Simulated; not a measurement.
Run report: Si16O, nudged elastic band (part 1 of 3)

- system: Si16O (defect cell, 17 atoms in the cell)
- method: DFT PBE, scalar-relativistic, plane waves, PAW, PAW set soft_1, spin-polarised

The run did not end well. It belongs to a series of runs on one base structure; here: band between the two ends.

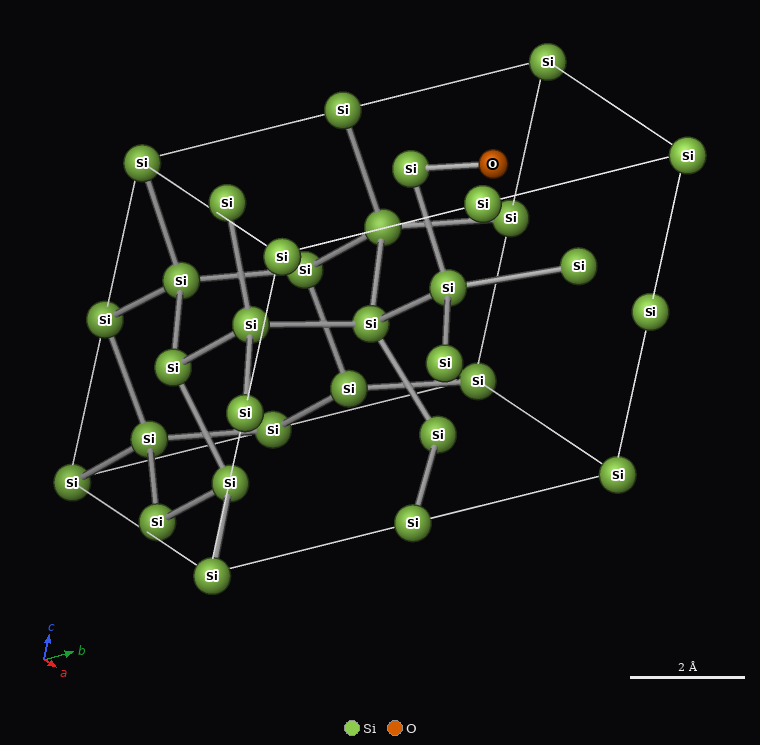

Figure 1. The structure as given in the input (ball-and-stick view of the cell of the calculation, seen slightly off an axis). An atom can appear more than once, as a periodic image. Near neighbours in the periodic cell (some may lie outside the picture): Si has 4 Si at 2.32 to 2.38 Å; Si has 1 O at 1.66 Å and 3 Si at 2.32 to 2.33 Å; O has 2 Si at 1.66 Å.

### What the run reported

```tsv
quantity	value
outcome	not converged
barrier, forward (band not converged)	1.530 eV
barrier, backward	1.530 eV
hardware	2 threads of Arm Neoverse V2, 24 GiB of memory available, shared host
wall time	19 min (CPU time 32 min)
peak memory	1.3 GiB
```

### What went wrong

The run did not converge: “NEB band did not converge after 66 iterations: max|band force component| = 1.11e0 eV/Å (threshold 5.0e-2); raise `neb.max_iterations` in a new run, which can start from the last band evaluated (`neb.initial_path`, with `crystal.atoms` and `neb.final_atoms` set to its first and last images), add images, or start from endpoints closer to local minima …” Its last values are not results. Warnings of the run: spin is on but no starting moments are given.

### Input
```yaml
crystal:
  lattice:
    - [0.0, 5.43, 5.43]
    - [5.43, 0.0, 5.43]
    - [5.43, 5.43, 0.0]
  atoms:
    - { symbol: Si, position: [0.01757851, 0.00159335, -0.00333898] }
    - { symbol: Si, position: [0.13679254, 0.12791836, 0.12661422] }
    - { symbol: Si, position: [-0.00263695, 0.00240691, 0.50069767] }
    - { symbol: Si, position: [0.12834931, 0.12413889, 0.62249008] }
    - { symbol: Si, position: [0.0022468, 0.50137129, -0.0007998] }
    - { symbol: Si, position: [0.12313559, 0.62560479, 0.12346167] }
    - { symbol: Si, position: [-0.0110408, 0.4982177, 0.49692346] }
    - { symbol: Si, position: [0.10812586, 0.62824628, 0.62321987] }
    - { symbol: Si, position: [0.509848, 0.04027517, 0.00427724] }
    - { symbol: Si, position: [0.64403304, 0.15230085, 0.12960727] }
    - { symbol: Si, position: [0.50322747, -0.00429681, 0.50100033] }
    - { symbol: Si, position: [0.62248385, 0.12398914, 0.62923207] }
    - { symbol: Si, position: [0.48859061, 0.50858098, -0.04413059] }
    - { symbol: Si, position: [0.63684357, 0.66916573, 0.11639959] }
    - { symbol: Si, position: [0.48169317, 0.49538107, 0.47274267] }
    - { symbol: Si, position: [0.61589377, 0.62064947, 0.58478795] }
    - { symbol: O, position: [0.56227836, 0.69017061, 0.93526719] }
magnetization:
  spin_polarized: true
basis:
  ecutwfc: 420.0
kpoints:
  mp_grid: { grid: [2, 2, 2] }
hamiltonian:
  xc: pbe
  pseudopotentials: { kind: paw, paw: { folder: soft_1 } }
scf:
  occupations: { method: fermi_dirac, width: 0.02 }
  lower_state_search: "off"
neb:
  images: 5
  f_tol: 0.05
  initial_path: idpp
  max_iterations: 66
  optimiser: fire
  final_atoms:
    - { symbol: Si, position: [0.00118451, 0.00259395, 0.00063505] }
    - { symbol: Si, position: [0.08500173, 0.11571369, 0.17882656] }
    - { symbol: Si, position: [-0.02698487, -0.01878745, 0.55040323] }
    - { symbol: Si, position: [0.12945562, 0.12179286, 0.62482507] }
    - { symbol: Si, position: [-0.00340683, 0.488727, 0.01629554] }
    - { symbol: Si, position: [0.12244712, 0.62770516, 0.12556529] }
    - { symbol: Si, position: [0.00076939, 0.49670132, 0.5000842] }
    - { symbol: Si, position: [0.12323551, 0.60766254, 0.64082972] }
    - { symbol: Si, position: [0.4561406, -0.01191396, 0.04742174] }
    - { symbol: Si, position: [0.62973376, 0.14317989, 0.07505245] }
    - { symbol: Si, position: [0.50455135, 0.00888926, 0.44657521] }
    - { symbol: Si, position: [0.61657188, 0.13626407, 0.57826723] }
    - { symbol: Si, position: [0.49661691, 0.51677145, -0.01529572] }
    - { symbol: Si, position: [0.6231962, 0.62266061, 0.12816018] }
    - { symbol: Si, position: [0.49917505, 0.5016914, 0.49752642] }
    - { symbol: Si, position: [0.62666806, 0.63590178, 0.60923154] }
    - { symbol: O, position: [0.43516204, 1.06221018, 0.81286163] }
  order_check: true
```

Command:
```bash
dft run input.yaml --threads 2 --pin off --max-ram 5120MiB --backend cpu --events-out ev --progress --plain --runs-dir out
```

### What the program printed
```
Warning: neb: disabling space-group detection — the band's intermediate images generally break the endpoint symmetry, so no spatial operation reduces the k-mesh or symmetrises the density, except that a semilocal band can use its path's symmetry ahead of convergence; time reversal is kept, so that k and −k are solved as one point where they differ and the mesh holds both, and exact exchange and, on two spinor components, a DFT+U term hold to it where the run has them: on two components no moment then forms, and a state that bears one, which a typed moment (crystal.atoms[].spin; refused beside efield: under a hybrid functional) reaches, can lie lower, under hf by electronvolts; crystal.symmetry.detect: false (a key that needs symmetry detection or time reversal refuses this as the deck is read) with time_reversal: false beside it drops time reversal too
Engine: dft, aarch64-unknown-linux-gnu
Pseudopotentials: kind: paw
Pseudopotential: Si, paw, valence charge 4, recommended cutoff 420 eV (normal), [file]
Pseudopotential: O, paw, valence charge 6, recommended cutoff 420 eV (normal), [file]
Functional definition: PBE
  parameter kappa = 0.804
  parameter beta = 0.06672455060314922
  exchange = pbe_x(kappa = kappa, mu = beta*pi^2/3)
  correlation = pbe_c(beta = beta)
parallel-image band execution: 2 concurrent image workers
NEB image 0
Crystal: 17 atoms, lattice volume = 320.206 Å³
Basis set: ecut = 420 eV, 6231 PW (Γ), exchange–correlation on 108×108×108 points (8 copies of the dense FFT grid, shifted against one another)
Bands: 52, of which v1, the nominal top of the filled ones, is band 35 counted from 1 (34 counted from 0)
Symmetry: 1 space group operations
k-points: 8
Non-local potential: Si, projectors of the file, l = 0: 2, l = 1: 2, l = 2: 1
Non-local potential: O, projectors of the file, l = 0: 2, l = 1: 2, l = 2: 1
PAW form: soft (Blöchl's): semilocal exchange-correlation on the pseudo side does not see the compensation charge
PAW one-centre angular grid: Si, 110 points (default); XC on 64 Gauss nodes
PAW one-centre angular grid: O, 110 points (default); XC on 64 Gauss nodes
Initial density: superposition of atomic densities (chi_scale 0.1, normalization cell, long waves kept (reshape's long-wave potential 0.49 eV rms))
Initial wavefunctions: pseudopotential atomic-orbital guess
Functional: x = pbe(κ = 0.804, μ = 0.2195149727645171), c = pbe(β = 0.06672455060314922)
SCF iter   1: F=—  HF=-10743.763111 eV  |F-HF|=—  |Δ(HF+E_count)|=         —  Δρ=3.62e-2 (↑3.62e-2 ↓3.62e-2)  dr2=2.79e1  dr2_m=0.00e0  M=0.000 μB ∫|m|=0.000 μB  β_m=0.30  ethr=3.10e-3  ⟨swp⟩=10.2  Hψ=2511  notcnv=0  defer=9
preconditioner: auto → Kerker (q_TF=auto, 2.118 Å⁻¹)  [metal: Δε(μ)=0.038 eV  Ē_g=8.278 eV  σ=0.020 eV  W_gap=0.41  n_scr=58 (ndim 8)  ℏωp=17.4 eV  f_vac=0.000  D(μ)=10.66/eV (n_scr^D=64)]
spin=Collinear: Kerker preconditioning applied to the charge; magnetization (m = ρ↑ − ρ↓) channel mixes plain (no charge-response kernel on spin).
SCF iter   2: F=—  HF=-10740.946053 eV  |F-HF|=—  |Δ(HF+E_count)|=    2.82e0  Δρ=2.03e-2 (↑2.03e-2 ↓2.03e-2)  dr2=7.85e0  dr2_m=0.00e0  M=0.000 μB ∫|m|=0.000 μB  β_m=0.40  ethr=3.10e-3  ⟨swp⟩=3.2  Hψ=868  notcnv=0  defer=72
preconditioner: auto → Resta (q_TF=auto, 2.118 Å⁻¹)  ε∞=5.5  [insulator: Δε(μ)=0.309 eV  Ē_g=8.058 eV  σ=0.020 eV  W_gap=1.00  n_scr=58 (ndim 8)  ℏωp=17.1 eV  f_vac=0.000  D(μ)=0.01/eV (n_scr^D=0)  ε∞_Penn≈5.5]
spin=Collinear: Resta preconditioning applied to the charge; magnetization (m = ρ↑ − ρ↓) channel mixes plain (no charge-response kernel on spin).
SCF iter   3: F=—  HF=-10739.638315 eV  |F-HF|=—  |Δ(HF+E_count)|=    1.31e0  Δρ=1.18e-2 (↑1.18e-2 ↓1.18e-2)  dr2=3.16e0  dr2_m=0.00e0  M=0.000 μB ∫|m|=0.000 μB  β_m=0.50  ethr=3.10e-3  ⟨swp⟩=2.5  Hψ=812  notcnv=0  defer=76
SCF iter   4: F=—  HF=-10738.893082 eV  |F-HF|=—  |Δ(HF+E_count)|=   7.45e-1  Δρ=2.95e-3 (↑2.95e-3 ↓2.95e-3)  dr2=2.21e-1  dr2_m=0.00e0  M=0.000 μB ∫|m|=0.000 μB  β_m=0.75  ethr=3.10e-3  ⟨swp⟩=3.2  Hψ=627  notcnv=0  defer=77
SCF iter   5: F=—  HF=-10738.867450 eV  |F-HF|=—  |Δ(HF+E_count)|=   2.56e-2  Δρ=8.34e-4 (↑8.34e-4 ↓8.34e-4)  dr2=1.29e-2  dr2_m=0.00e0  M=0.000 μB ∫|m|=0.000 μB  β_m=0.88  ethr=3.15e-4  ⟨swp⟩=3.2  Hψ=771  notcnv=0  defer=77
SCF iter   6: F=—  HF=-10738.870536 eV  |F-HF|=—  |Δ(HF+E_count)|=   3.09e-3  Δρ=1.94e-4 (↑1.94e-4 ↓1.94e-4)  dr2=5.51e-4  dr2_m=0.00e0  M=0.000 μB ∫|m|=0.000 μB  β_m=0.94  ethr=1.85e-5  ⟨swp⟩=2.8  Hψ=638  notcnv=0  defer=77
SCF iter   7: F=—  HF=-10738.870762 eV  |F-HF|=—  |Δ(HF+E_count)|=   2.27e-4  Δρ=9.32e-5 (↑9.32e-5 ↓9.32e-5)  dr2=1.59e-4  dr2_m=0.00e0  M=0.000 μB ∫|m|=0.000 μB  β_m=0.97  ethr=7.88e-7  ⟨swp⟩=2.0  Hψ=580  notcnv=0  defer=77
SCF iter   8: F=—  HF=-10738.870755 eV  |F-HF|=—  |Δ(HF+E_count)|=   7.37e-6  Δρ=2.97e-5 (↑2.97e-5 ↓2.97e-5)  dr2=1.93e-5  dr2_m=0.00e0  M=0.000 μB ∫|m|=0.000 μB  β_m=0.98  ethr=2.28e-7  ⟨swp⟩=2.0  Hψ=595  notcnv=0  defer=77
SCF iter   9: F=—  HF=-10738.870696 eV  |F-HF|=—  |Δ(HF+E_count)|=   5.86e-5  Δρ=8.92e-6 (↑8.92e-6 ↓8.92e-6)  dr2=1.80e-6  dr2_m=0.00e0  M=0.000 μB ∫|m|=0.000 μB  β_m=0.99  ethr=2.75e-8  ⟨swp⟩=2.2  Hψ=602  notcnv=0  defer=77
SCF iter  10: F=-10738.870696 eV  HF=-10738.870696 eV  |F-HF|=6.11e-9  |Δ(HF+E_count)|=   3.41e-7  Δρ=1.29e-6 (↑1.29e-6 ↓1.29e-6)  dr2=3.07e-8  dr2_m=0.00e0  M=0.000 μB ∫|m|=0.000 μB  ethr=1.43e-10  ⟨swp⟩=3.5  Hψ=1577  notcnv=0
SCF 1 converged in 10 iterations: F = -10738.870696 eV  dr2 = 3.07e-8
  greatest PAW one-centre occupation: 0.870 electrons in one spin orbital (limit 2), on the O atom at site 16 (counted from 0), in its partial waves of l = 0
NSCF: frozen V_eff on 8 k-points
NEB image 6
SCF iter   1: F=—  HF=-10743.762548 eV  |F-HF|=—  |Δ(HF+E_count)|=         —  Δρ=3.61e-2 (↑3.61e-2 ↓3.61e-2)  dr2=2.79e1  dr2_m=0.00e0  M=0.000 μB ∫|m|=0.000 μB  β_m=0.30  ethr=3.10e-3  ⟨swp⟩=10.2  Hψ=2526  notcnv=0  defer=10
preconditioner: auto → Kerker (q_TF=auto, 2.118 Å⁻¹)  [metal: Δε(μ)=0.037 eV  Ē_g=8.279 eV  σ=0.020 eV  W_gap=0.40  n_scr=58 (ndim 8)  ℏωp=17.4 eV  f_vac=0.000  D(μ)=10.73/eV (n_scr^D=64)]
spin=Collinear: Kerker preconditioning applied to the charge; magnetization (m = ρ↑ − ρ↓) channel mixes plain (no charge-response kernel on spin).
SCF iter   2: F=—  HF=-10740.948136 eV  |F-HF|=—  |Δ(HF+E_count)|=    2.81e0  Δρ=2.03e-2 (↑2.03e-2 ↓2.03e-2)  dr2=7.86e0  dr2_m=0.00e0  M=0.000 μB ∫|m|=0.000 μB  β_m=0.40  ethr=3.10e-3  ⟨swp⟩=3.2  Hψ=868  notcnv=0  defer=72
preconditioner: auto → Resta (q_TF=auto, 2.118 Å⁻¹)  ε∞=5.5  [insulator: Δε(μ)=0.309 eV  Ē_g=8.059 eV  σ=0.020 eV  W_gap=1.00  n_scr=58 (ndim 8)  ℏωp=17.1 eV  f_vac=0.000  D(μ)=0.01/eV (n_scr^D=0)  ε∞_Penn≈5.5]
spin=Collinear: Resta preconditioning applied to the charge; magnetization (m = ρ↑ − ρ↓) channel mixes plain (no charge-response kernel on spin).
SCF iter   3: F=—  HF=-10739.637560 eV  |F-HF|=—  |Δ(HF+E_count)|=    1.31e0  Δρ=1.18e-2 (↑1.18e-2 ↓1.18e-2)  dr2=3.16e0  dr2_m=0.00e0  M=0.000 μB ∫|m|=0.000 μB  β_m=0.50  ethr=3.10e-3  ⟨swp⟩=2.5  Hψ=812  notcnv=0  defer=76
SCF iter   4: F=—  HF=-10738.893209 eV  |F-HF|=—  |Δ(HF+E_count)|=   7.44e-1  Δρ=2.95e-3 (↑2.95e-3 ↓2.95e-3)  dr2=2.20e-1  dr2_m=0.00e0  M=0.000 μB ∫|m|=0.000 μB  β_m=0.75  ethr=3.10e-3  ⟨swp⟩=3.2  Hψ=622  notcnv=0  defer=77
SCF iter   5: F=—  HF=-10738.867374 eV  |F-HF|=—  |Δ(HF+E_count)|=   2.58e-2  Δρ=8.29e-4 (↑8.29e-4 ↓8.29e-4)  dr2=1.28e-2  dr2_m=0.00e0  M=0.000 μB ∫|m|=0.000 μB  β_m=0.88  ethr=3.15e-4  ⟨swp⟩=3.1  Hψ=770  notcnv=0  defer=77
SCF iter   6: F=—  HF=-10738.870453 eV  |F-HF|=—  |Δ(HF+E_count)|=   3.08e-3  Δρ=1.95e-4 (↑1.95e-4 ↓1.95e-4)  dr2=5.62e-4  dr2_m=0.00e0  M=0.000 μB ∫|m|=0.000 μB  β_m=0.94  ethr=1.83e-5  ⟨swp⟩=2.8  Hψ=638  notcnv=0  defer=77
SCF iter   7: F=—  HF=-10738.870673 eV  |F-HF|=—  |Δ(HF+E_count)|=   2.20e-4  Δρ=9.43e-5 (↑9.43e-5 ↓9.43e-5)  dr2=1.63e-4  dr2_m=0.00e0  M=0.000 μB ∫|m|=0.000 μB  β_m=0.97  ethr=8.03e-7  ⟨swp⟩=2.0  Hψ=579  notcnv=0  defer=77
SCF iter   8: F=—  HF=-10738.870664 eV  |F-HF|=—  |Δ(HF+E_count)|=   8.76e-6  Δρ=3.02e-5 (↑3.02e-5 ↓3.02e-5)  dr2=1.98e-5  dr2_m=0.00e0  M=0.000 μB ∫|m|=0.000 μB  β_m=0.98  ethr=2.33e-7  ⟨swp⟩=2.0  Hψ=595  notcnv=0  defer=77
SCF iter   9: F=—  HF=-10738.870616 eV  |F-HF|=—  |Δ(HF+E_count)|=   4.83e-5  Δρ=8.99e-6 (↑8.99e-6 ↓8.99e-6)  dr2=1.84e-6  dr2_m=0.00e0  M=0.000 μB ∫|m|=0.000 μB  β_m=0.99  ethr=2.83e-8  ⟨swp⟩=2.0  Hψ=591  notcnv=0  defer=77
SCF iter  10: F=-10738.870616 eV  HF=-10738.870616 eV  |F-HF|=5.98e-9  |Δ(HF+E_count)|=   3.40e-7  Δρ=1.33e-6 (↑1.33e-6 ↓1.33e-6)  dr2=3.23e-8  dr2_m=0.00e0  M=0.000 μB ∫|m|=0.000 μB  ethr=1.43e-10  ⟨swp⟩=3.5  Hψ=1579  notcnv=0
SCF 2 converged in 10 iterations: F = -10738.870616 eV  dr2 = 3.23e-8
NSCF: frozen V_eff on 8 k-points
[...]
NEB end point (image 0): max|allowed force component| = 9.649e-4 eV/Å (the criterion of neb.relax_end_points is 1.000e-2)
NEB end point (image 6): max|allowed force component| = 1.452e-2 eV/Å (the criterion of neb.relax_end_points is 1.000e-2)
NEB image 1
preconditioner: auto → Kerker (q_TF=auto, 2.118 Å⁻¹)  [metal: Δε(μ)=0.063 eV  Ē_g=8.193 eV  σ=0.020 eV  W_gap=0.48  n_scr=58 (ndim 8)  ℏωp=17.4 eV  f_vac=0.000  D(μ)=9.50/eV (n_scr^D=64)]
spin=Collinear: Kerker preconditioning applied to the charge; magnetization (m = ρ↑ − ρ↓) channel mixes plain (no charge-response kernel on spin).
preconditioner: auto → Resta (q_TF=auto, 2.118 Å⁻¹)  ε∞=5.5  [insulator: Δε(μ)=0.680 eV  Ē_g=8.053 eV  σ=0.020 eV  W_gap=1.00  n_scr=58 (ndim 8)  ℏωp=17.1 eV  f_vac=0.000  D(μ)=0.00/eV (n_scr^D=0)  ε∞_Penn≈5.5]
spin=Collinear: Resta preconditioning applied to the charge; magnetization (m = ρ↑ − ρ↓) channel mixes plain (no charge-response kernel on spin).
  greatest PAW one-centre occupation: 0.873 electrons in one spin orbital (limit 2), on the O atom at site 16 (counted from 0), in its partial waves of l = 0
NEB image 2
preconditioner: auto → Resta (q_TF=auto, 2.118 Å⁻¹)  ε∞=5.5  [insulator: Δε(μ)=0.083 eV  Ē_g=8.170 eV  σ=0.020 eV  W_gap=0.51  n_scr=58 (ndim 8)  ℏωp=17.4 eV  f_vac=0.000  D(μ)=8.19/eV (n_scr^D=58)  ε∞_Penn≈5.5]
spin=Collinear: Resta preconditioning applied to the charge; magnetization (m = ρ↑ − ρ↓) channel mixes plain (no charge-response kernel on spin).
  greatest PAW one-centre occupation: 0.880 electrons in one spin orbital (limit 2), on the O atom at site 16 (counted from 0), in its partial waves of l = 0
NEB image 3
preconditioner: auto → Kerker (q_TF=auto, 2.118 Å⁻¹)  [metal: Δε(μ)=0.039 eV  Ē_g=8.171 eV  σ=0.020 eV  W_gap=0.39  n_scr=58 (ndim 8)  ℏωp=17.4 eV  f_vac=0.000  D(μ)=12.42/eV (n_scr^D=112)]
spin=Collinear: Kerker preconditioning applied to the charge; magnetization (m = ρ↑ − ρ↓) channel mixes plain (no charge-response kernel on spin).
preconditioner: auto → Resta (q_TF=auto, 2.118 Å⁻¹)  ε∞=5.6  [insulator: Δε(μ)=0.093 eV  Ē_g=7.974 eV  σ=0.020 eV  W_gap=0.82  n_scr=58 (ndim 8)  ℏωp=17.1 eV  f_vac=0.000  D(μ)=2.05/eV (n_scr^D=8)  ε∞_Penn≈5.6]
spin=Collinear: Resta preconditioning applied to the charge; magnetization (m = ρ↑ − ρ↓) channel mixes plain (no charge-response kernel on spin).
  greatest PAW one-centre occupation: 0.881 electrons in one spin orbital (limit 2), on the O atom at site 16 (counted from 0), in its partial waves of l = 0
NEB image 4
preconditioner: auto → Kerker (q_TF=auto, 2.118 Å⁻¹)  [metal: Δε(μ)=0.029 eV  Ē_g=8.201 eV  σ=0.020 eV  W_gap=0.32  n_scr=58 (ndim 8)  ℏωp=17.4 eV  f_vac=0.000  D(μ)=13.14/eV (n_scr^D=112)]
spin=Collinear: Kerker preconditioning applied to the charge; magnetization (m = ρ↑ − ρ↓) channel mixes plain (no charge-response kernel on spin).
preconditioner: auto → Resta (q_TF=auto, 2.118 Å⁻¹)  ε∞=5.6  [insulator: Δε(μ)=0.544 eV  Ē_g=8.018 eV  σ=0.020 eV  W_gap=1.00  n_scr=58 (ndim 8)  ℏωp=17.1 eV  f_vac=0.000  D(μ)=0.00/eV (n_scr^D=0)  ε∞_Penn≈5.6]
spin=Collinear: Resta preconditioning applied to the charge; magnetization (m = ρ↑ − ρ↓) channel mixes plain (no charge-response kernel on spin).
  greatest PAW one-centre occupation: 0.877 electrons in one spin orbital (limit 2), on the O atom at site 16 (counted from 0), in its partial waves of l = 0
NEB image 5
preconditioner: auto → Kerker (q_TF=auto, 2.118 Å⁻¹)  [metal: Δε(μ)=0.039 eV  Ē_g=8.213 eV  σ=0.020 eV  W_gap=0.45  n_scr=58 (ndim 8)  ℏωp=17.4 eV  f_vac=0.000  D(μ)=6.90/eV (n_scr^D=50)]
spin=Collinear: Kerker preconditioning applied to the charge; magnetization (m = ρ↑ − ρ↓) channel mixes plain (no charge-response kernel on spin).
preconditioner: auto → Resta (q_TF=auto, 2.118 Å⁻¹)  ε∞=5.5  [insulator: Δε(μ)=0.628 eV  Ē_g=8.057 eV  σ=0.020 eV  W_gap=1.00  n_scr=58 (ndim 8)  ℏωp=17.1 eV  f_vac=0.000  D(μ)=0.00/eV (n_scr^D=0)  ε∞_Penn≈5.5]
spin=Collinear: Resta preconditioning applied to the charge; magnetization (m = ρ↑ − ρ↓) channel mixes plain (no charge-response kernel on spin).
  greatest PAW one-centre occupation: 0.872 electrons in one spin orbital (limit 2), on the O atom at site 16 (counted from 0), in its partial waves of l = 0
NEB iter   1: max|band force component| = 2.884e0 eV/Å  barrier→ = 3.2698 eV  barrier← = 3.2697 eV  Δτ_max = 0.0434 Å  (73 SCF iters)
  M     (μB):  +0.0000  +0.0000  +0.0000  +0.0000  +0.0000  +0.0000  +0.0000
  M_abs (μB):   0.0000   0.0000   0.0000   0.0000   0.0000   0.0000   0.0000
NEB image 1
Initial density: handed on by an earlier stage of this run
Initial wavefunctions: those handed on with the density
preconditioner: auto → Resta (q_TF=auto, 2.118 Å⁻¹)  ε∞=5.6  [insulator: Δε(μ)=0.512 eV  Ē_g=8.000 eV  σ=0.020 eV  W_gap=1.00  n_scr=58 (ndim 8)  ℏωp=17.1 eV  f_vac=0.000  D(μ)=0.00/eV (n_scr^D=0)  ε∞_Penn≈5.6]
spin=Collinear: Resta preconditioning applied to the charge; magnetization (m = ρ↑ − ρ↓) channel mixes plain (no charge-response kernel on spin).
NEB image 2
preconditioner: auto → Resta (q_TF=auto, 2.118 Å⁻¹)  ε∞=5.7  [insulator: Δε(μ)=0.434 eV  Ē_g=7.902 eV  σ=0.020 eV  W_gap=1.00  n_scr=58 (ndim 8)  ℏωp=17.1 eV  f_vac=0.000  D(μ)=0.00/eV (n_scr^D=0)  ε∞_Penn≈5.7]
spin=Collinear: Resta preconditioning applied to the charge; magnetization (m = ρ↑ − ρ↓) channel mixes plain (no charge-response kernel on spin).
  greatest PAW one-centre occupation: 0.879 electrons in one spin orbital (limit 2), on the O atom at site 16 (counted from 0), in its partial waves of l = 0
```
